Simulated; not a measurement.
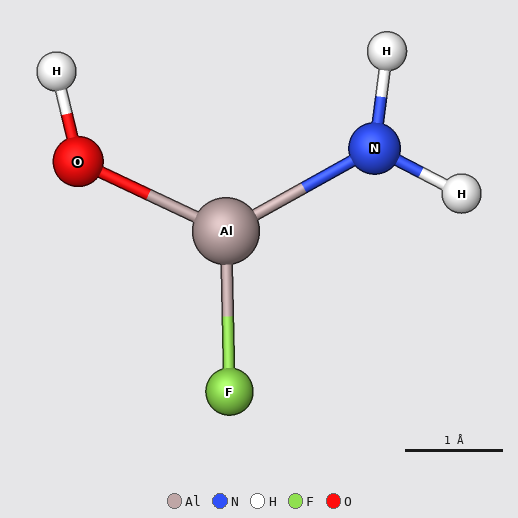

Fig. 1: The structure as given in the input (ball-and-stick view, seen on its broad side). Sticks mark near contacts. Bond lengths as drawn: Al–F 1.66 Å, Al–N 1.76 Å, Al–O 1.69 Å, H–N 1.01 to 1.02 Å and H–O 0.96 Å.

Run report: AlNH$_{3}$OF, molecular dynamics (part 1 of 5)

AlNH$_{3}$OF, computed with RKS B3LYP/def2-SVP.

It belongs to a series of runs on one base structure; here: dynamics from the start.

**Input file**
```yaml
crystal:
  periodic: [false, false, false]
  atoms:
    - { symbol: Al, position_ang: [-0.00263, -0.072468, 0.061459] }
    - { symbol: "N", position_ang: [0.003702, -0.019046, 1.82336] }
    - { symbol: H, position_ang: [-0.792017, -0.174138, 2.433122] }
    - { symbol: H, position_ang: [0.832711, 0.17721, 2.375799] }
    - { symbol: F, position_ang: [1.431765, 0.211971, -0.728356] }
    - { symbol: O, position_ang: [-1.350328, -0.390275, -0.913498] }
    - { symbol: H, position_ang: [-2.252402, -0.579954, -0.648385] }
basis:
  gaussian: { orbitals: def2-SVP }
hamiltonian:
  xc: b3lyp
md:
  timestep: 0.25
  n_steps: 250
  ensemble: nve
  temperature: 300.0
  initial_velocities: maxwell_boltzmann
  seed: 653458
```

Machine: 1 thread of Intel Xeon (Granite Rapids), 32 GiB of memory available, shared host.

Launched with:
```bash
dft run input.yaml --threads 1 --pin off --max-ram 2048MiB --backend cpu --events-out ev --progress --plain --runs-dir out
```

**The program's output**
```
Engine: dft, x86_64-unknown-linux-gnu
Functional definition: B3LYP
  parameter a0 = 0.2
  parameter ax = 0.72
  parameter ac = 0.81
  exchange = (1 - a0 - ax)*slater_x + ax*b88_x + a0*exact_x
  correlation = (1 - ac)*vwn_rpa_c + ac*lyp_c
763 factors; integrals over basis functions are off by at most 4.8e-4 eV
mean field evaluation 1: about -12884.8480 eV, gradient 8.4e1 eV
mean field evaluation 2: about -12864.6525 eV, gradient 1.3e2 eV
mean field evaluation 4: about -12897.6270 eV, gradient 6.2e0 eV
mean field evaluation 8: about -12897.7015 eV, gradient 9.5e-2 eV
mean field -12897.70156521 eV, -473.9817901453 hartree, gradient 1.7e-5 eV, S^2 0.000000; 0 other end points of the search recorded, 0 dependent functions left out
the calculation of the forces begins
reference -12897.70179500 eV, -473.9817985900 hartree; 20, 20 occupied and 55, 55 virtual orbitals, 763 factors
md step     0: t =     0.00 fs  T =   300.0 K  F+E_penalty+E_count = -12897.70156521 eV  E_kin = 0.193890 eV  conserved = -12897.50767521 eV  (23 SCF iters)
these checks for a lower state are left out or cut short: starts, cluster_reference, orbital_swaps, neighbouring_geometries, increment
763 factors; integrals over basis functions are off by at most 4.8e-4 eV
mean field evaluation 16: about -12897.6998 eV, gradient 4.8e-1 eV
mean field -12897.70040627 eV, -473.9817475551 hartree, gradient 1.4e-5 eV, S^2 0.000000; 0 other end points of the search recorded, 0 dependent functions left out
the calculation of the forces begins
reference -12897.70063637 eV, -473.9817560110 hartree; 20, 20 occupied and 55, 55 virtual orbitals, 763 factors
md step     1: t =     0.25 fs  T =   298.2 K  F+E_penalty+E_count = -12897.70040627 eV  E_kin = 0.192739 eV  conserved = -12897.50766704 eV  (23 SCF iters)
[... from here on the SCF iterations and repeated set-up lines of each step are left out, up to the last step ...]
md step     2: t =     0.50 fs  T =   293.1 K  F+E_penalty+E_count = -12897.69709422 eV  E_kin = 0.189449 eV  conserved = -12897.50764567 eV  (23 SCF iters)
md step     3: t =     0.75 fs  T =   285.2 K  F+E_penalty+E_count = -12897.69196520 eV  E_kin = 0.184351 eV  conserved = -12897.50761459 eV  (22 SCF iters)
md step     4: t =     1.00 fs  T =   275.3 K  F+E_penalty+E_count = -12897.68551211 eV  E_kin = 0.177934 eV  conserved = -12897.50757776 eV  (22 SCF iters)
md step     5: t =     1.25 fs  T =   264.2 K  F+E_penalty+E_count = -12897.67832237 eV  E_kin = 0.170783 eV  conserved = -12897.50753911 eV  (22 SCF iters)
md step     6: t =     1.50 fs  T =   253.0 K  F+E_penalty+E_count = -12897.67101494 eV  E_kin = 0.163513 eV  conserved = -12897.50750226 eV  (22 SCF iters)
md step     7: t =     1.75 fs  T =   242.5 K  F+E_penalty+E_count = -12897.66418227 eV  E_kin = 0.156712 eV  conserved = -12897.50747022 eV  (22 SCF iters)
md step     8: t =     2.00 fs  T =   233.5 K  F+E_penalty+E_count = -12897.65834082 eV  E_kin = 0.150895 eV  conserved = -12897.50744537 eV  (22 SCF iters)
md step     9: t =     2.25 fs  T =   226.6 K  F+E_penalty+E_count = -12897.65389215 eV  E_kin = 0.146463 eV  conserved = -12897.50742937 eV  (23 SCF iters)
md step    10: t =     2.50 fs  T =   222.3 K  F+E_penalty+E_count = -12897.65109530 eV  E_kin = 0.143672 eV  conserved = -12897.50742317 eV  (23 SCF iters)
md step    11: t =     2.75 fs  T =   220.7 K  F+E_penalty+E_count = -12897.65005075 eV  E_kin = 0.142624 eV  conserved = -12897.50742704 eV  (23 SCF iters)
md step    12: t =     3.00 fs  T =   221.7 K  F+E_penalty+E_count = -12897.65069562 eV  E_kin = 0.143255 eV  conserved = -12897.50744062 eV  (22 SCF iters)
md step    13: t =     3.25 fs  T =   224.9 K  F+E_penalty+E_count = -12897.65280997 eV  E_kin = 0.145347 eV  conserved = -12897.50746286 eV  (22 SCF iters)
md step    14: t =     3.50 fs  T =   229.8 K  F+E_penalty+E_count = -12897.65603387 eV  E_kin = 0.148542 eV  conserved = -12897.50749211 eV  (23 SCF iters)
md step    15: t =     3.75 fs  T =   235.8 K  F+E_penalty+E_count = -12897.65989490 eV  E_kin = 0.152369 eV  conserved = -12897.50752610 eV  (22 SCF iters)
md step    16: t =     4.00 fs  T =   241.8 K  F+E_penalty+E_count = -12897.66384555 eV  E_kin = 0.156284 eV  conserved = -12897.50756198 eV  (23 SCF iters)
md step    17: t =     4.25 fs  T =   247.1 K  F+E_penalty+E_count = -12897.66730944 eV  E_kin = 0.159713 eV  conserved = -12897.50759649 eV  (22 SCF iters)
md step    18: t =     4.50 fs  T =   250.8 K  F+E_penalty+E_count = -12897.66973447 eV  E_kin = 0.162108 eV  conserved = -12897.50762607 eV  (22 SCF iters)
md step    19: t =     4.75 fs  T =   252.2 K  F+E_penalty+E_count = -12897.67064973 eV  E_kin = 0.163003 eV  conserved = -12897.50764717 eV  (22 SCF iters)
md step    20: t =     5.00 fs  T =   250.8 K  F+E_penalty+E_count = -12897.66972155 eV  E_kin = 0.162065 eV  conserved = -12897.50765666 eV  (24 SCF iters)
md step    21: t =     5.25 fs  T =   246.2 K  F+E_penalty+E_count = -12897.66680222 eV  E_kin = 0.159150 eV  conserved = -12897.50765231 eV  (22 SCF iters)
md step    22: t =     5.50 fs  T =   238.8 K  F+E_penalty+E_count = -12897.66196387 eV  E_kin = 0.154331 eV  conserved = -12897.50763331 eV  (22 SCF iters)
md step    23: t =     5.75 fs  T =   228.9 K  F+E_penalty+E_count = -12897.65550923 eV  E_kin = 0.147908 eV  conserved = -12897.50760079 eV  (22 SCF iters)
md step    24: t =     6.00 fs  T =   217.2 K  F+E_penalty+E_count = -12897.64795271 eV  E_kin = 0.140395 eV  conserved = -12897.50755795 eV  (22 SCF iters)
md step    25: t =     6.25 fs  T =   204.9 K  F+E_penalty+E_count = -12897.63996837 eV  E_kin = 0.132458 eV  conserved = -12897.50751004 eV  (22 SCF iters)
md step    26: t =     6.50 fs  T =   193.2 K  F+E_penalty+E_count = -12897.63230736 eV  E_kin = 0.124844 eV  conserved = -12897.50746370 eV  (22 SCF iters)
md step    27: t =     6.75 fs  T =   183.0 K  F+E_penalty+E_count = -12897.62569437 eV  E_kin = 0.118268 eV  conserved = -12897.50742590 eV  (22 SCF iters)
md step    28: t =     7.00 fs  T =   175.3 K  F+E_penalty+E_count = -12897.62071927 eV  E_kin = 0.113317 eV  conserved = -12897.50740267 eV  (22 SCF iters)
md step    29: t =     7.25 fs  T =   170.7 K  F+E_penalty+E_count = -12897.61774422 eV  E_kin = 0.110346 eV  conserved = -12897.50739781 eV  (22 SCF iters)
md step    30: t =     7.50 fs  T =   169.3 K  F+E_penalty+E_count = -12897.61684520 eV  E_kin = 0.109433 eV  conserved = -12897.50741202 eV  (23 SCF iters)
md step    31: t =     7.75 fs  T =   170.8 K  F+E_penalty+E_count = -12897.61780122 eV  E_kin = 0.110358 eV  conserved = -12897.50744274 eV  (22 SCF iters)
md step    32: t =     8.00 fs  T =   174.3 K  F+E_penalty+E_count = -12897.62013359 eV  E_kin = 0.112649 eV  conserved = -12897.50748469 eV  (22 SCF iters)
md step    33: t =     8.25 fs  T =   179.0 K  F+E_penalty+E_count = -12897.62318692 eV  E_kin = 0.115656 eV  conserved = -12897.50753105 eV  (22 SCF iters)
md step    34: t =     8.50 fs  T =   183.6 K  F+E_penalty+E_count = -12897.62623449 eV  E_kin = 0.118660 eV  conserved = -12897.50757481 eV  (22 SCF iters)
md step    35: t =     8.75 fs  T =   187.2 K  F+E_penalty+E_count = -12897.62858696 eV  E_kin = 0.120977 eV  conserved = -12897.50761002 eV  (22 SCF iters)
md step    36: t =     9.00 fs  T =   188.8 K  F+E_penalty+E_count = -12897.62968533 eV  E_kin = 0.122053 eV  conserved = -12897.50763269 eV  (22 SCF iters)
md step    37: t =     9.25 fs  T =   188.0 K  F+E_penalty+E_count = -12897.62916478 eV  E_kin = 0.121524 eV  conserved = -12897.50764104 eV  (22 SCF iters)
md step    38: t =     9.50 fs  T =   184.5 K  F+E_penalty+E_count = -12897.62688399 eV  E_kin = 0.119249 eV  conserved = -12897.50763542 eV  (22 SCF iters)
md step    39: t =     9.75 fs  T =   178.4 K  F+E_penalty+E_count = -12897.62292149 eV  E_kin = 0.115304 eV  conserved = -12897.50761786 eV  (22 SCF iters)
md step    40: t =    10.00 fs  T =   170.1 K  F+E_penalty+E_count = -12897.61754560 eV  E_kin = 0.109954 eV  conserved = -12897.50759145 eV  (22 SCF iters)
md step    41: t =    10.25 fs  T =   160.3 K  F+E_penalty+E_count = -12897.61116706 eV  E_kin = 0.103607 eV  conserved = -12897.50755976 eV  (22 SCF iters)
md step    42: t =    10.50 fs  T =   149.7 K  F+E_penalty+E_count = -12897.60428321 eV  E_kin = 0.096757 eV  conserved = -12897.50752636 eV  (25 SCF iters)
md step    43: t =    10.75 fs  T =   139.1 K  F+E_penalty+E_count = -12897.59742160 eV  E_kin = 0.089927 eV  conserved = -12897.50749446 eV  (23 SCF iters)
md step    44: t =    11.00 fs  T =   129.4 K  F+E_penalty+E_count = -12897.59108864 eV  E_kin = 0.083622 eV  conserved = -12897.50746671 eV  (22 SCF iters)
md step    45: t =    11.25 fs  T =   121.1 K  F+E_penalty+E_count = -12897.58572670 eV  E_kin = 0.078282 eV  conserved = -12897.50744509 eV  (23 SCF iters)
md step    46: t =    11.50 fs  T =   114.9 K  F+E_penalty+E_count = -12897.58168143 eV  E_kin = 0.074250 eV  conserved = -12897.50743094 eV  (22 SCF iters)
md step    47: t =    11.75 fs  T =   111.0 K  F+E_penalty+E_count = -12897.57917972 eV  E_kin = 0.071755 eV  conserved = -12897.50742496 eV  (22 SCF iters)
md step    48: t =    12.00 fs  T =   109.7 K  F+E_penalty+E_count = -12897.57831778 eV  E_kin = 0.070891 eV  conserved = -12897.50742728 eV  (21 SCF iters)
md step    49: t =    12.25 fs  T =   110.8 K  F+E_penalty+E_count = -12897.57905855 eV  E_kin = 0.071621 eV  conserved = -12897.50743756 eV  (21 SCF iters)
md step    50: t =    12.50 fs  T =   114.2 K  F+E_penalty+E_count = -12897.58123731 eV  E_kin = 0.073782 eV  conserved = -12897.50745502 eV  (21 SCF iters)
md step    51: t =    12.75 fs  T =   119.3 K  F+E_penalty+E_count = -12897.58457466 eV  E_kin = 0.077096 eV  conserved = -12897.50747847 eV  (22 SCF iters)
md step    52: t =    13.00 fs  T =   125.6 K  F+E_penalty+E_count = -12897.58869623 eV  E_kin = 0.081190 eV  conserved = -12897.50750637 eV  (22 SCF iters)
md step    53: t =    13.25 fs  T =   132.5 K  F+E_penalty+E_count = -12897.59315853 eV  E_kin = 0.085622 eV  conserved = -12897.50753677 eV  (22 SCF iters)
md step    54: t =    13.50 fs  T =   139.1 K  F+E_penalty+E_count = -12897.59748084 eV  E_kin = 0.089913 eV  conserved = -12897.50756742 eV  (23 SCF iters)
md step    55: t =    13.75 fs  T =   144.8 K  F+E_penalty+E_count = -12897.60118269 eV  E_kin = 0.093587 eV  conserved = -12897.50759569 eV  (24 SCF iters)
md step    56: t =    14.00 fs  T =   148.9 K  F+E_penalty+E_count = -12897.60382601 eV  E_kin = 0.096207 eV  conserved = -12897.50761875 eV  (24 SCF iters)
md step    57: t =    14.25 fs  T =   150.7 K  F+E_penalty+E_count = -12897.60506018 eV  E_kin = 0.097426 eV  conserved = -12897.50763376 eV  (23 SCF iters)
md step    58: t =    14.50 fs  T =   150.1 K  F+E_penalty+E_count = -12897.60466639 eV  E_kin = 0.097028 eV  conserved = -12897.50763822 eV  (23 SCF iters)
md step    59: t =    14.75 fs  T =   146.9 K  F+E_penalty+E_count = -12897.60259589 eV  E_kin = 0.094965 eV  conserved = -12897.50763040 eV  (23 SCF iters)
md step    60: t =    15.00 fs  T =   141.4 K  F+E_penalty+E_count = -12897.59899515 eV  E_kin = 0.091385 eV  conserved = -12897.50760988 eV  (23 SCF iters)
md step    61: t =    15.25 fs  T =   134.0 K  F+E_penalty+E_count = -12897.59420990 eV  E_kin = 0.086632 eV  conserved = -12897.50757802 eV  (23 SCF iters)
md step    62: t =    15.50 fs  T =   125.7 K  F+E_penalty+E_count = -12897.58876157 eV  E_kin = 0.081223 eV  conserved = -12897.50753814 eV  (24 SCF iters)
md step    63: t =    15.75 fs  T =   117.3 K  F+E_penalty+E_count = -12897.58329328 eV  E_kin = 0.075798 eV  conserved = -12897.50749536 eV  (23 SCF iters)
md step    64: t =    16.00 fs  T =   109.9 K  F+E_penalty+E_count = -12897.57848850 eV  E_kin = 0.071033 eV  conserved = -12897.50745595 eV  (22 SCF iters)
md step    65: t =    16.25 fs  T =   104.5 K  F+E_penalty+E_count = -12897.57497318 eV  E_kin = 0.067547 eV  conserved = -12897.50742619 eV  (25 SCF iters)
md step    66: t =    16.50 fs  T =   101.8 K  F+E_penalty+E_count = -12897.57321814 eV  E_kin = 0.065807 eV  conserved = -12897.50741110 eV  (21 SCF iters)
md step    67: t =    16.75 fs  T =   102.2 K  F+E_penalty+E_count = -12897.57346124 eV  E_kin = 0.066048 eV  conserved = -12897.50741335 eV  (22 SCF iters)
md step    68: t =    17.00 fs  T =   105.6 K  F+E_penalty+E_count = -12897.57566663 eV  E_kin = 0.068234 eV  conserved = -12897.50743257 eV  (22 SCF iters)
md step    69: t =    17.25 fs  T =   111.5 K  F+E_penalty+E_count = -12897.57953035 eV  E_kin = 0.072065 eV  conserved = -12897.50746546 eV  (23 SCF iters)
md step    70: t =    17.50 fs  T =   119.2 K  F+E_penalty+E_count = -12897.58453101 eV  E_kin = 0.077024 eV  conserved = -12897.50750659 eV  (23 SCF iters)
md step    71: t =    17.75 fs  T =   127.6 K  F+E_penalty+E_count = -12897.59001412 eV  E_kin = 0.082465 eV  conserved = -12897.50754953 eV  (23 SCF iters)
md step    72: t =    18.00 fs  T =   135.7 K  F+E_penalty+E_count = -12897.59529181 eV  E_kin = 0.087704 eV  conserved = -12897.50758819 eV  (23 SCF iters)
md step    73: t =    18.25 fs  T =   142.5 K  F+E_penalty+E_count = -12897.59973851 eV  E_kin = 0.092121 eV  conserved = -12897.50761781 eV  (22 SCF iters)
md step    74: t =    18.50 fs  T =   147.3 K  F+E_penalty+E_count = -12897.60286674 eV  E_kin = 0.095231 eV  conserved = -12897.50763552 eV  (22 SCF iters)
md step    75: t =    18.75 fs  T =   149.7 K  F+E_penalty+E_count = -12897.60437398 eV  E_kin = 0.096734 eV  conserved = -12897.50764046 eV  (22 SCF iters)
md step    76: t =    19.00 fs  T =   149.4 K  F+E_penalty+E_count = -12897.60415857 eV  E_kin = 0.096525 eV  conserved = -12897.50763346 eV  (23 SCF iters)
md step    77: t =    19.25 fs  T =   146.5 K  F+E_penalty+E_count = -12897.60230865 eV  E_kin = 0.094692 eV  conserved = -12897.50761663 eV  (24 SCF iters)
md step    78: t =    19.50 fs  T =   141.5 K  F+E_penalty+E_count = -12897.59907135 eV  E_kin = 0.091479 eV  conserved = -12897.50759270 eV  (22 SCF iters)
md step    79: t =    19.75 fs  T =   135.0 K  F+E_penalty+E_count = -12897.59481057 eV  E_kin = 0.087246 eV  conserved = -12897.50756463 eV  (22 SCF iters)
md step    80: t =    20.00 fs  T =   127.5 K  F+E_penalty+E_count = -12897.58996075 eV  E_kin = 0.082426 eV  conserved = -12897.50753522 eV  (22 SCF iters)
md step    81: t =    20.25 fs  T =   119.9 K  F+E_penalty+E_count = -12897.58498222 eV  E_kin = 0.077475 eV  conserved = -12897.50750692 eV  (23 SCF iters)
md step    82: t =    20.50 fs  T =   112.7 K  F+E_penalty+E_count = -12897.58032159 eV  E_kin = 0.072840 eV  conserved = -12897.50748173 eV  (22 SCF iters)
md step    83: t =    20.75 fs  T =   106.6 K  F+E_penalty+E_count = -12897.57637883 eV  E_kin = 0.068918 eV  conserved = -12897.50746120 eV  (22 SCF iters)
md step    84: t =    21.00 fs  T =   102.2 K  F+E_penalty+E_count = -12897.57348120 eV  E_kin = 0.066035 eV  conserved = -12897.50744652 eV  (22 SCF iters)
md step    85: t =    21.25 fs  T =    99.7 K  F+E_penalty+E_count = -12897.57186354 eV  E_kin = 0.064425 eV  conserved = -12897.50743852 eV  (22 SCF iters)
md step    86: t =    21.50 fs  T =    99.4 K  F+E_penalty+E_count = -12897.57165406 eV  E_kin = 0.064216 eV  conserved = -12897.50743781 eV  (20 SCF iters)
md step    87: t =    21.75 fs  T =   101.2 K  F+E_penalty+E_count = -12897.57286508 eV  E_kin = 0.065421 eV  conserved = -12897.50744457 eV  (22 SCF iters)
md step    88: t =    22.00 fs  T =   105.1 K  F+E_penalty+E_count = -12897.57538905 eV  E_kin = 0.067930 eV  conserved = -12897.50745872 eV  (25 SCF iters)
md step    89: t =    22.25 fs  T =   110.7 K  F+E_penalty+E_count = -12897.57900024 eV  E_kin = 0.071520 eV  conserved = -12897.50747979 eV  (22 SCF iters)
md step    90: t =    22.50 fs  T =   117.4 K  F+E_penalty+E_count = -12897.58336387 eV  E_kin = 0.075857 eV  conserved = -12897.50750671 eV  (22 SCF iters)
md step    91: t =    22.75 fs  T =   124.6 K  F+E_penalty+E_count = -12897.58805448 eV  E_kin = 0.080517 eV  conserved = -12897.50753771 eV  (24 SCF iters)
md step    92: t =    23.00 fs  T =   131.5 K  F+E_penalty+E_count = -12897.59258519 eV  E_kin = 0.085015 eV  conserved = -12897.50757029 eV  (23 SCF iters)
md step    93: t =    23.25 fs  T =   137.5 K  F+E_penalty+E_count = -12897.59644852 eV  E_kin = 0.088847 eV  conserved = -12897.50760123 eV  (23 SCF iters)
md step    94: t =    23.50 fs  T =   141.6 K  F+E_penalty+E_count = -12897.59916768 eV  E_kin = 0.091541 eV  conserved = -12897.50762684 eV  (23 SCF iters)
md step    95: t =    23.75 fs  T =   143.4 K  F+E_penalty+E_count = -12897.60035472 eV  E_kin = 0.092711 eV  conserved = -12897.50764336 eV  (23 SCF iters)
md step    96: t =    24.00 fs  T =   142.5 K  F+E_penalty+E_count = -12897.59976898 eV  E_kin = 0.092121 eV  conserved = -12897.50764752 eV  (24 SCF iters)
md step    97: t =    24.25 fs  T =   138.8 K  F+E_penalty+E_count = -12897.59736662 eV  E_kin = 0.089729 eV  conserved = -12897.50763729 eV  (24 SCF iters)
md step    98: t =    24.50 fs  T =   132.6 K  F+E_penalty+E_count = -12897.59333051 eV  E_kin = 0.085718 eV  conserved = -12897.50761248 eV  (23 SCF iters)
md step    99: t =    24.75 fs  T =   124.5 K  F+E_penalty+E_count = -12897.58807067 eV  E_kin = 0.080495 eV  conserved = -12897.50757525 eV  (23 SCF iters)
md step   100: t =    25.00 fs  T =   115.5 K  F+E_penalty+E_count = -12897.58218843 eV  E_kin = 0.074658 eV  conserved = -12897.50753013 eV  (24 SCF iters)
md step   101: t =    25.25 fs  T =   106.6 K  F+E_penalty+E_count = -12897.57640447 eV  E_kin = 0.068921 eV  conserved = -12897.50748350 eV  (24 SCF iters)
md step   102: t =    25.50 fs  T =    99.0 K  F+E_penalty+E_count = -12897.57145845 eV  E_kin = 0.064016 eV  conserved = -12897.50744258 eV  (23 SCF iters)
md step   103: t =    25.75 fs  T =    93.7 K  F+E_penalty+E_count = -12897.56799665 eV  E_kin = 0.060583 eV  conserved = -12897.50741410 eV  (22 SCF iters)
md step   104: t =    26.00 fs  T =    91.4 K  F+E_penalty+E_count = -12897.56646845 eV  E_kin = 0.059066 eV  conserved = -12897.50740269 eV  (22 SCF iters)
md step   105: t =    26.25 fs  T =    92.3 K  F+E_penalty+E_count = -12897.56705354 eV  E_kin = 0.059643 eV  conserved = -12897.50741013 eV  (22 SCF iters)
md step   106: t =    26.50 fs  T =    96.2 K  F+E_penalty+E_count = -12897.56963458 eV  E_kin = 0.062200 eV  conserved = -12897.50743488 eV  (22 SCF iters)
md step   107: t =    26.75 fs  T =   102.7 K  F+E_penalty+E_count = -12897.57382068 eV  E_kin = 0.066348 eV  conserved = -12897.50747254 eV  (22 SCF iters)
md step   108: t =    27.00 fs  T =   110.6 K  F+E_penalty+E_count = -12897.57901531 eV  E_kin = 0.071498 eV  conserved = -12897.50751690 eV  (22 SCF iters)
md step   109: t =    27.25 fs  T =   119.1 K  F+E_penalty+E_count = -12897.58451242 eV  E_kin = 0.076951 eV  conserved = -12897.50756127 eV  (23 SCF iters)
md step   110: t =    27.50 fs  T =   126.9 K  F+E_penalty+E_count = -12897.58960103 eV  E_kin = 0.082001 eV  conserved = -12897.50759968 eV  (24 SCF iters)
md step   111: t =    27.75 fs  T =   133.1 K  F+E_penalty+E_count = -12897.59365914 eV  E_kin = 0.086031 eV  conserved = -12897.50762778 eV  (22 SCF iters)
md step   112: t =    28.00 fs  T =   137.1 K  F+E_penalty+E_count = -12897.59622377 eV  E_kin = 0.088581 eV  conserved = -12897.50764318 eV  (24 SCF iters)
md step   113: t =    28.25 fs  T =   138.3 K  F+E_penalty+E_count = -12897.59703071 eV  E_kin = 0.089385 eV  conserved = -12897.50764540 eV  (23 SCF iters)
md step   114: t =    28.50 fs  T =   136.8 K  F+E_penalty+E_count = -12897.59602468 eV  E_kin = 0.088389 eV  conserved = -12897.50763550 eV  (24 SCF iters)
md step   115: t =    28.75 fs  T =   132.6 K  F+E_penalty+E_count = -12897.59334465 eV  E_kin = 0.085729 eV  conserved = -12897.50761562 eV  (23 SCF iters)
md step   116: t =    29.00 fs  T =   126.4 K  F+E_penalty+E_count = -12897.58929171 eV  E_kin = 0.081703 eV  conserved = -12897.50758848 eV  (23 SCF iters)
md step   117: t =    29.25 fs  T =   118.7 K  F+E_penalty+E_count = -12897.58428655 eV  E_kin = 0.076730 eV  conserved = -12897.50755704 eV  (23 SCF iters)
md step   118: t =    29.50 fs  T =   110.3 K  F+E_penalty+E_count = -12897.57882258 eV  E_kin = 0.071298 eV  conserved = -12897.50752422 eV  (23 SCF iters)
md step   119: t =    29.75 fs  T =   102.0 K  F+E_penalty+E_count = -12897.57341895 eV  E_kin = 0.065926 eV  conserved = -12897.50749275 eV  (22 SCF iters)
```

Run time: the B3LYP/def2-SVP dynamics run behind this (7 atoms in its input) took 4.5 min of wall time on one thread of Intel Xeon 6975P-C (Granite Rapids). The machine was shared with other jobs. The program was a development build.
